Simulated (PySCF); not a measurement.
# TMS (C4H12Si): NMR shifts at several levels of theory, part 2 of 2

PySCF 2.14.0. Atoms count from 0. Earlier steps stand in the parts before.

## (8) Shielding tensors: wB97X/3-21G

Job settings and geometry (Å):

```
{"job": {"kind": "nmr", "xc": "wB97X", "basis": "3-21G", "pop": false}, "charge": 0, "multiplicity": 1}
C     -0.406572    -1.213421    -1.419378
Si    -0.001168    -0.000673    -0.001754
C      0.008130     1.785545    -0.675355
C     -1.319794    -0.154927     1.370252
C      1.716091    -0.415535     0.721562
H     -1.379676    -1.003559    -1.853159
H     -0.418731    -2.241638    -1.070248
H      0.327027    -1.147965    -2.217335
H      0.242457     2.501867     0.106393
H     -0.958122     2.057909    -1.089187
H      0.746490     1.907664    -1.462097
H     -2.312057     0.075313     0.994143
H     -1.350945    -1.160472     1.779082
H     -1.116988     0.525824     2.191677
H      1.746276    -1.426357     1.117085
H      2.493128    -0.336762    -0.032799
H      1.977455     0.259220     1.531210
```

Level: GIAO wB97X/3-21G NMR shielding, non-relativistic, gas phase.

Log:

```text
coarse grid: 13408 points
cycle   1  E = -446.7005182584  dE = -7.943e-02  |g| = 3.031e-01  |ddm| = 3.347e+00
cycle   2  E = -446.7185603247  dE = -1.804e-02  |g| = 1.514e-01  |ddm| = 3.481e-01
cycle   3  E = -446.7243361006  dE = -5.776e-03  |g| = 2.431e-02  |ddm| = 1.366e-01
cycle   4  E = -446.7245171102  dE = -1.810e-04  |g| = 1.293e-03  |ddm| = 3.453e-02
cycle   5  E = -446.7245182329  dE = -1.123e-06  |g| = 2.250e-04  |ddm| = 4.289e-03
final grid: 121224 points
cycle   6  E = -446.7498052602  dE = -5.455e-05  |g| = 6.077e-03  |ddm| = 1.902e-02
cycle   7  E = -446.7498113728  dE = -6.113e-06  |g| = 4.097e-03  |ddm| = 7.621e-03
cycle   8  E = -446.7498152470  dE = -3.874e-06  |g| = 1.889e-04  |ddm| = 2.806e-03
cycle   9  E = -446.7498152663  dE = -1.933e-08  |g| = 2.087e-05  |ddm| = 4.595e-04
cycle  10  E = -446.7498152665  dE = -2.283e-10  |g| = 8.165e-06  |ddm| = 7.146e-05
converged SCF energy = -446.7498152665

GIAO shielding tensors (ppm)
atom      isotropic    diamagn.    paramagn.     s11        s22        s33       span
  0 C      212.052     254.610     -42.558    210.580    210.647    214.927      4.347
  1 Si     504.012     874.991    -370.979    503.836    503.981    504.221      0.385
  2 C      212.018     254.612     -42.594    210.524    210.613    214.917      4.393
  3 C      212.018     254.591     -42.573    210.542    210.590    214.922      4.380
  4 C      212.016     254.601     -42.584    210.513    210.611    214.924      4.411
  5 H       33.400      31.865       1.535     28.772     30.632     40.795     12.023
  6 H       33.397      31.860       1.537     28.768     30.624     40.799     12.031
  7 H       33.401      31.869       1.532     28.775     30.637     40.791     12.016
  8 H       33.403      31.879       1.524     28.776     30.638     40.795     12.019
  9 H       33.402      31.874       1.527     28.780     30.629     40.796     12.015
 10 H       33.403      31.876       1.527     28.779     30.634     40.797     12.018
 11 H       33.404      31.872       1.532     28.778     30.629     40.805     12.027
 12 H       33.399      31.868       1.532     28.775     30.625     40.798     12.023
 13 H       33.400      31.876       1.524     28.777     30.639     40.784     12.007
 14 H       33.401      31.875       1.526     28.781     30.626     40.797     12.016
 15 H       33.403      31.874       1.529     28.776     30.631     40.802     12.026
 16 H       33.404      31.882       1.522     28.779     30.641     40.793     12.013
```

Run time: 4.8 s. Hardware: 1 thread of Intel Xeon at 2.30GHz, shared host; peak memory 0.52 GiB.

This run: δ C0 0.0, Si1 0.0, H5 0.00 ppm (means over like atoms).

## (9) NMR shieldings: X3LYP/3-21G

Same as in step 8 but for these lines:

```diff
@@ -1,2 +1,2 @@
-{"job": {"kind": "nmr", "xc": "wB97X", "basis": "3-21G", "pop": false}, "charge": 0, "multiplicity": 1}
+{"job": {"kind": "nmr", "xc": "X3LYP", "basis": "3-21G", "pop": false}, "charge": 0, "multiplicity": 1}
 C     -0.406572    -1.213421    -1.419378
```

Method: GIAO X3LYP/3-21G NMR shielding, non-relativistic, gas phase.

Log:

```text
coarse grid: 13408 points
cycle   1  E = -446.5719236791  dE = -2.527e-01  |g| = 5.642e-01  |ddm| = 3.395e+00
cycle   2  E = -446.5576745899  dE =  1.425e-02  |g| = 5.993e-01  |ddm| = 1.065e+00
cycle   3  E = -446.6521217059  dE = -9.445e-02  |g| = 8.744e-03  |ddm| = 5.595e-01
cycle   4  E = -446.6521426424  dE = -2.094e-05  |g| = 1.107e-03  |ddm| = 1.168e-02
cycle   5  E = -446.6521430204  dE = -3.779e-07  |g| = 3.113e-04  |ddm| = 2.147e-03
final grid: 121224 points
cycle   6  E = -446.6815710158  dE = -1.088e-05  |g| = 3.533e-03  |ddm| = 1.351e-02
cycle   7  E = -446.6815709936  dE =  2.221e-08  |g| = 3.682e-03  |ddm| = 8.204e-03
cycle   8  E = -446.6815745957  dE = -3.602e-06  |g| = 2.288e-04  |ddm| = 3.716e-03
cycle   9  E = -446.6815746125  dE = -1.678e-08  |g| = 2.911e-05  |ddm| = 3.245e-04
cycle  10  E = -446.6815746127  dE = -2.559e-10  |g| = 6.110e-06  |ddm| = 4.171e-05
converged SCF energy = -446.6815746127

GIAO shielding tensors (ppm)
atom      isotropic    diamagn.    paramagn.     s11        s22        s33       span
  0 C      205.514     253.132     -47.618    203.693    203.769    209.078      5.384
  1 Si     488.555     874.766    -386.211    488.368    488.518    488.778      0.411
  2 C      205.483     253.136     -47.653    203.640    203.732    209.078      5.438
  3 C      205.485     253.114     -47.629    203.667    203.704    209.084      5.417
  4 C      205.483     253.122     -47.639    203.629    203.737    209.084      5.455
  5 H       33.339      31.791       1.549     29.010     30.684     40.324     11.314
  6 H       33.337      31.787       1.550     29.006     30.677     40.327     11.321
  7 H       33.341      31.794       1.547     29.014     30.688     40.321     11.307
  8 H       33.342      31.804       1.538     29.014     30.689     40.324     11.310
  9 H       33.341      31.800       1.541     29.018     30.680     40.324     11.306
 10 H       33.343      31.802       1.541     29.017     30.686     40.326     11.309
 11 H       33.343      31.797       1.547     29.016     30.680     40.334     11.318
 12 H       33.339      31.794       1.545     29.013     30.677     40.327     11.314
 13 H       33.339      31.801       1.538     29.015     30.690     40.313     11.298
 14 H       33.341      31.801       1.540     29.019     30.678     40.326     11.307
 15 H       33.342      31.800       1.543     29.014     30.682     40.330     11.316
 16 H       33.344      31.806       1.537     29.017     30.692     40.322     11.305
```

Run time: 4 s. Hardware: 1 thread of Intel Xeon at 2.30GHz, shared host; peak memory 0.51 GiB.

This run: δ C0 0.0, Si1 0.0, H5 0.00 ppm (means over like atoms).

## (10) Shielding tensors: PW91/3-21G

Same as in step 9 but for these lines:

```diff
@@ -1,2 +1,2 @@
-{"job": {"kind": "nmr", "xc": "X3LYP", "basis": "3-21G", "pop": false}, "charge": 0, "multiplicity": 1}
+{"job": {"kind": "nmr", "xc": "PW91", "basis": "3-21G", "pop": false}, "charge": 0, "multiplicity": 1}
 C     -0.406572    -1.213421    -1.419378
```

With the program's defaults for keys left out, this is: GIAO PW91/3-21G NMR shielding, non-relativistic, gas phase.

Log:

```text
coarse grid: 13408 points
cycle   1  E = -446.5107708763  dE = -3.069e-01  |g| = 7.369e-01  |ddm| = 3.455e+00
cycle   2  E = -446.3714139386  dE =  1.394e-01  |g| = 1.007e+00  |ddm| = 1.779e+00
cycle   3  E = -446.6522153338  dE = -2.808e-01  |g| = 1.755e-02  |ddm| = 1.065e+00
cycle   4  E = -446.6523029112  dE = -8.758e-05  |g| = 2.857e-03  |ddm| = 2.433e-02
cycle   5  E = -446.6523057105  dE = -2.799e-06  |g| = 1.050e-03  |ddm| = 5.764e-03
final grid: 121224 points
cycle   6  E = -446.6831941149  dE = -2.772e-05  |g| = 7.481e-03  |ddm| = 2.156e-02
cycle   7  E = -446.6831813020  dE =  1.281e-05  |g| = 1.019e-02  |ddm| = 1.770e-02
cycle   8  E = -446.6832085857  dE = -2.728e-05  |g| = 5.039e-04  |ddm| = 1.030e-02
cycle   9  E = -446.6832086607  dE = -7.498e-08  |g| = 8.691e-05  |ddm| = 7.225e-04
cycle  10  E = -446.6832086636  dE = -2.903e-09  |g| = 1.807e-05  |ddm| = 1.453e-04
cycle  11  E = -446.6832086636  dE = -8.367e-11  |g| = 5.418e-06  |ddm| = 2.576e-05
converged SCF energy = -446.6832086636

GIAO shielding tensors (ppm)
atom      isotropic    diamagn.    paramagn.     s11        s22        s33       span
  0 C      205.125     253.220     -48.095    203.271    203.347    208.758      5.487
  1 Si     475.669     875.832    -400.162    475.469    475.633    475.907      0.438
  2 C      205.095     253.225     -48.130    203.217    203.309    208.760      5.543
  3 C      205.098     253.202     -48.104    203.248    203.282    208.765      5.517
  4 C      205.095     253.211     -48.116    203.205    203.315    208.765      5.560
  5 H       33.141      31.603       1.538     28.751     30.479     40.194     11.443
  6 H       33.139      31.600       1.539     28.747     30.471     40.197     11.450
  7 H       33.143      31.607       1.536     28.755     30.483     40.191     11.436
  8 H       33.144      31.616       1.528     28.755     30.484     40.195     11.439
  9 H       33.142      31.612       1.530     28.759     30.475     40.194     11.435
 10 H       33.145      31.614       1.530     28.758     30.480     40.196     11.438
 11 H       33.145      31.609       1.536     28.757     30.475     40.204     11.447
 12 H       33.141      31.606       1.535     28.754     30.471     40.197     11.444
 13 H       33.141      31.613       1.528     28.756     30.485     40.183     11.428
 14 H       33.143      31.613       1.530     28.760     30.472     40.196     11.436
 15 H       33.144      31.612       1.532     28.755     30.477     40.200     11.445
 16 H       33.146      31.619       1.527     28.758     30.486     40.193     11.434
```

Run time: 6.1 s. Hardware: 1 thread of Intel Xeon at 2.30GHz, shared host; peak memory 0.46 GiB.

This run: δ C0 0.0, Si1 0.0, H5 0.00 ppm (means over like atoms).

## (11) NMR shieldings: HF/6-311G**

Same as in step 10 but for these lines:

```diff
@@ -1,2 +1,2 @@
-{"job": {"kind": "nmr", "xc": "PW91", "basis": "3-21G", "pop": false}, "charge": 0, "multiplicity": 1}
+{"job": {"kind": "nmr", "xc": "HF", "basis": "6-311G**", "pop": false}, "charge": 0, "multiplicity": 1}
 C     -0.406572    -1.213421    -1.419378
```

Level: GIAO HF/6-311G** NMR shielding, non-relativistic, gas phase.

Log:

```text
final grid: 121224 points
cycle   1  E = -447.4339192417  dE =  3.426e-01  |g| = 3.452e-01  |ddm| = 2.734e+00
cycle   2  E = -447.4776146265  dE = -4.370e-02  |g| = 8.763e-02  |ddm| = 4.313e-01
cycle   3  E = -447.4811434026  dE = -3.529e-03  |g| = 1.847e-02  |ddm| = 1.594e-01
cycle   4  E = -447.4812448873  dE = -1.015e-04  |g| = 3.707e-03  |ddm| = 2.318e-02
cycle   5  E = -447.4812520564  dE = -7.169e-06  |g| = 9.949e-04  |ddm| = 8.295e-03
cycle   6  E = -447.4812524961  dE = -4.397e-07  |g| = 2.438e-04  |ddm| = 1.485e-03
cycle   7  E = -447.4812525339  dE = -3.777e-08  |g| = 2.862e-05  |ddm| = 6.271e-04
cycle   8  E = -447.4812525344  dE = -5.344e-10  |g| = 6.337e-06  |ddm| = 5.548e-05
converged SCF energy = -447.4812525344

GIAO shielding tensors (ppm)
atom      isotropic    diamagn.    paramagn.     s11        s22        s33       span
  0 C      196.108     251.108     -55.000    193.987    194.062    200.275      6.288
  1 Si     396.314     875.214    -478.900    396.024    396.282    396.637      0.612
  2 C      196.077     251.119     -55.041    193.933    194.029    200.270      6.337
  3 C      196.078     251.103     -55.025    193.952    193.998    200.283      6.331
  4 C      196.077     251.110     -55.033    193.921    194.026    200.282      6.361
  5 H       32.495      31.864       0.631     28.179     29.812     39.495     11.316
  6 H       32.492      31.859       0.633     28.173     29.803     39.499     11.326
  7 H       32.496      31.869       0.627     28.182     29.815     39.490     11.309
  8 H       32.499      31.881       0.618     28.185     29.819     39.493     11.308
  9 H       32.497      31.874       0.623     28.187     29.810     39.496     11.309
 10 H       32.500      31.878       0.622     28.187     29.816     39.496     11.309
 11 H       32.500      31.872       0.628     28.185     29.811     39.505     11.320
 12 H       32.495      31.868       0.627     28.181     29.806     39.498     11.317
 13 H       32.496      31.879       0.618     28.186     29.821     39.482     11.296
 14 H       32.498      31.876       0.622     28.188     29.808     39.497     11.310
 15 H       32.500      31.876       0.624     28.185     29.814     39.501     11.316
 16 H       32.500      31.884       0.616     28.189     29.822     39.490     11.302
```

Run time: 6.9 s. Hardware: 1 thread of Intel Xeon at 2.30GHz, shared host; peak memory 0.95 GiB.

This run: δ C0 0.0, Si1 0.0, H5 0.00 ppm (means over like atoms).

## (12) Shielding tensors: LDA/6-311G**

Same as in step 11 but for these lines:

```diff
@@ -1,2 +1,2 @@
-{"job": {"kind": "nmr", "xc": "HF", "basis": "6-311G**", "pop": false}, "charge": 0, "multiplicity": 1}
+{"job": {"kind": "nmr", "xc": "LDA", "basis": "6-311G**", "pop": false}, "charge": 0, "multiplicity": 1}
 C     -0.406572    -1.213421    -1.419378
```

Method: GIAO LDA/6-311G** NMR shielding, non-relativistic, gas phase.

Log:

```text
coarse grid: 13408 points
cycle   1  E = -446.3210054174  dE = -3.124e-02  |g| = 9.143e-01  |ddm| = 2.897e+00
cycle   2  E = -446.0218504904  dE =  2.992e-01  |g| = 1.365e+00  |ddm| = 1.869e+00
cycle   3  E = -446.5282459737  dE = -5.064e-01  |g| = 4.929e-02  |ddm| = 1.289e+00
cycle   4  E = -446.5286741841  dE = -4.282e-04  |g| = 2.907e-02  |ddm| = 8.420e-02
cycle   5  E = -446.5288863564  dE = -2.122e-04  |g| = 2.038e-03  |ddm| = 3.290e-02
cycle   6  E = -446.5288875864  dE = -1.230e-06  |g| = 4.433e-04  |ddm| = 3.049e-03
final grid: 121224 points
cycle   7  E = -446.5356206683  dE = -2.164e-05  |g| = 7.058e-03  |ddm| = 2.311e-02
cycle   8  E = -446.5356021390  dE =  1.853e-05  |g| = 1.118e-02  |ddm| = 1.295e-02
cycle   9  E = -446.5356330923  dE = -3.095e-05  |g| = 2.068e-04  |ddm| = 8.051e-03
cycle  10  E = -446.5356330995  dE = -7.238e-09  |g| = 1.061e-04  |ddm| = 2.786e-04
cycle  11  E = -446.5356331019  dE = -2.356e-09  |g| = 4.824e-05  |ddm| = 1.299e-04
cycle  12  E = -446.5356331024  dE = -5.709e-10  |g| = 5.317e-06  |ddm| = 4.088e-05
converged SCF energy = -446.5356331024

GIAO shielding tensors (ppm)
atom      isotropic    diamagn.    paramagn.     s11        s22        s33       span
  0 C      185.845     249.591     -63.746    181.322    181.417    194.797     13.475
  1 Si     317.328     878.715    -561.387    316.980    317.313    317.691      0.711
  2 C      185.803     249.605     -63.802    181.246    181.374    194.788     13.542
  3 C      185.811     249.587     -63.776    181.286    181.341    194.807     13.521
  4 C      185.805     249.595     -63.790    181.238    181.375    194.803     13.565
  5 H       31.633      30.687       0.946     27.573     29.161     38.164     10.591
  6 H       31.630      30.683       0.947     27.568     29.153     38.169     10.601
  7 H       31.635      30.691       0.944     27.578     29.166     38.160     10.582
  8 H       31.637      30.703       0.935     27.581     29.168     38.163     10.582
  9 H       31.635      30.697       0.937     27.582     29.159     38.164     10.582
 10 H       31.637      30.700       0.937     27.582     29.165     38.165     10.583
 11 H       31.638      30.695       0.943     27.579     29.159     38.175     10.596
 12 H       31.633      30.692       0.941     27.576     29.155     38.168     10.592
 13 H       31.635      30.699       0.935     27.583     29.170     38.151     10.568
 14 H       31.635      30.699       0.936     27.582     29.157     38.166     10.584
 15 H       31.637      30.698       0.939     27.579     29.162     38.170     10.591
 16 H       31.639      30.705       0.934     27.585     29.172     38.160     10.575
```

Run time: 17 s. Hardware: 1 thread of Intel Xeon at 2.30GHz, shared host; peak memory 0.91 GiB.

This run: δ C0 0.0, Si1 0.0, H5 0.00 ppm (means over like atoms).

## (13) Shielding tensors: PBE/6-311G**

Same as in step 12 but for these lines:

```diff
@@ -1,2 +1,2 @@
-{"job": {"kind": "nmr", "xc": "LDA", "basis": "6-311G**", "pop": false}, "charge": 0, "multiplicity": 1}
+{"job": {"kind": "nmr", "xc": "PBE", "basis": "6-311G**", "pop": false}, "charge": 0, "multiplicity": 1}
 C     -0.406572    -1.213421    -1.419378
```

Level: GIAO PBE/6-311G** NMR shielding, non-relativistic, gas phase.

Log:

```text
coarse grid: 13408 points
cycle   1  E = -448.6575566622  dE = -2.454e-02  |g| = 8.682e-01  |ddm| = 2.883e+00
cycle   2  E = -448.4087626673  dE =  2.488e-01  |g| = 1.269e+00  |ddm| = 1.783e+00
cycle   3  E = -448.8489437826  dE = -4.402e-01  |g| = 4.105e-02  |ddm| = 1.204e+00
cycle   4  E = -448.8492056186  dE = -2.618e-04  |g| = 2.915e-02  |ddm| = 8.000e-02
cycle   5  E = -448.8494403183  dE = -2.347e-04  |g| = 6.020e-04  |ddm| = 3.277e-02
cycle   6  E = -448.8494403826  dE = -6.431e-08  |g| = 2.515e-04  |ddm| = 1.045e-03
final grid: 121224 points
cycle   7  E = -448.8441603561  dE = -1.613e-05  |g| = 1.498e-02  |ddm| = 3.116e-02
cycle   8  E = -448.8440868134  dE =  7.354e-05  |g| = 2.259e-02  |ddm| = 2.782e-02
cycle   9  E = -448.8442152700  dE = -1.285e-04  |g| = 3.491e-04  |ddm| = 1.716e-02
cycle  10  E = -448.8442152905  dE = -2.051e-08  |g| = 1.188e-04  |ddm| = 3.834e-04
cycle  11  E = -448.8442152937  dE = -3.164e-09  |g| = 5.650e-05  |ddm| = 1.542e-04
cycle  12  E = -448.8442152944  dE = -7.394e-10  |g| = 8.860e-06  |ddm| = 5.028e-05
converged SCF energy = -448.8442152944

GIAO shielding tensors (ppm)
atom      isotropic    diamagn.    paramagn.     s11        s22        s33       span
  0 C      186.479     249.967     -63.488    182.599    182.690    194.149     11.550
  1 Si     335.008     880.236    -545.228    334.681    334.991    335.351      0.670
  2 C      186.445     249.980     -63.536    182.536    182.652    194.146     11.610
  3 C      186.451     249.964     -63.513    182.572    182.618    194.163     11.590
  4 C      186.447     249.969     -63.523    182.527    182.654    194.158     11.632
  5 H       32.021      31.112       0.909     28.102     29.624     38.338     10.236
  6 H       32.018      31.109       0.909     28.097     29.616     38.342     10.245
  7 H       32.023      31.116       0.907     28.106     29.628     38.334     10.228
  8 H       32.026      31.128       0.897     28.109     29.631     38.337     10.228
  9 H       32.023      31.123       0.901     28.110     29.622     38.338     10.228
 10 H       32.026      31.126       0.900     28.110     29.627     38.339     10.229
 11 H       32.026      31.120       0.906     28.108     29.622     38.349     10.241
 12 H       32.022      31.118       0.904     28.105     29.618     38.342     10.237
 13 H       32.023      31.125       0.898     28.111     29.633     38.325     10.215
 14 H       32.024      31.124       0.899     28.111     29.620     38.340     10.229
 15 H       32.025      31.123       0.902     28.108     29.624     38.344     10.236
 16 H       32.027      31.131       0.897     28.113     29.634     38.335     10.222
```

It took 23 s on 1 thread of Intel Xeon at 2.30GHz, shared host; peak memory 0.88 GiB.

In short: δ C0 0.0, Si1 0.0, H5 0.00 ppm (means over like atoms).

## (14) Side by side: NMR shifts

Isotropic shieldings (ppm), means over like atoms, with basis size and wall time:

```
          run     C0     H5    Si1  functions   time
wB97X-D/3-21G  210.3  33.36  500.1         73  5.4 s
LC-wPBE/3-21G  214.0  33.34  503.8         73  6.3 s
  HSE06/3-21G  209.0  33.26  493.4         73  6.4 s
 revPBE/3-21G  205.6  33.28  476.4         73  5.4 s
   OLYP/3-21G  205.2  33.33  477.3         73  5.2 s
HCTH407/3-21G  204.9  33.27  477.9         73  5.8 s
  wB97X/3-21G  212.0  33.40  504.0         73  4.8 s
  X3LYP/3-21G  205.5  33.34  488.6         73    4 s
   PW91/3-21G  205.1  33.14  475.7         73  6.1 s
  HF/6-311G**  196.1  32.50  396.3        170  6.9 s
 LDA/6-311G**  185.8  31.64  317.3        170   17 s
 PBE/6-311G**  186.5  32.02  335.0        170   23 s
```

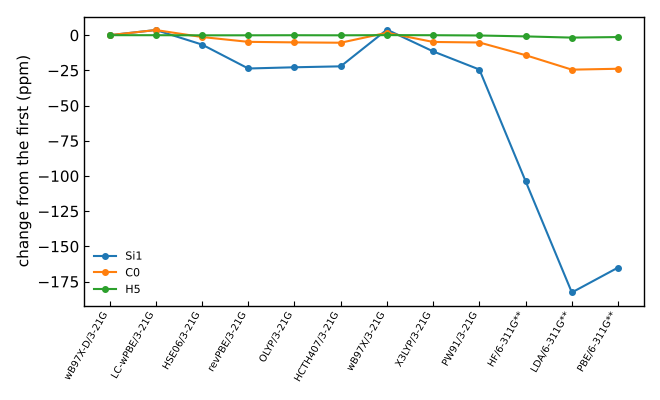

How the tabulated atoms move from run to run.

## (15) What came out

The summary covers parts 1 to 2.

| quantity | value |
| --- | --- |
| shieldings of C, H, Si (wB97X-D/3-21G, a mean where the table joins atoms) | C0 210.3, H5 33.4, Si1 500.1 ppm |
| range of the shielding of Si1 | 317.3 to 504.0 ppm |

In words: Single values in the summary come from the first run of each kind that ended normally (wB97X-D/3-21G), which need not be the best level. In ppm, Si1 moves most: its shielding spreads over 186.7 ppm, from 317.3 (LDA/6-311G**) to 504.0 (wB97X/3-21G).
